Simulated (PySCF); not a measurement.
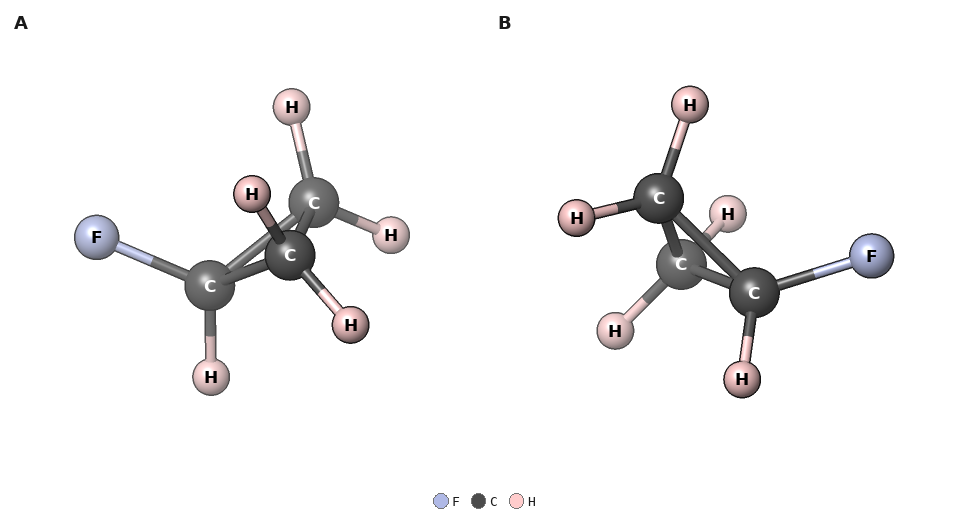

Distant atoms are faded towards the background colour. Computed geometry: PBE0-D3(BJ)/def2-SVP optimisation. No frequency run is at hand to confirm it as a minimum.

Are A and B the same structure? If not, how do they differ?

Answer. Yes. They are the same structure, C3H5F (FC1CC1), seen from two directions. With point group Cs it is achiral, so its mirror image would be the same too.

The PBE0-D3(BJ)/def2-SVP geometry optimisation behind this (9 atoms in its input) needed 9.4 s of wall time on one thread of Arm Neoverse V2, with a peak memory of 0.34 GiB. The host was shared, so the time is rough.
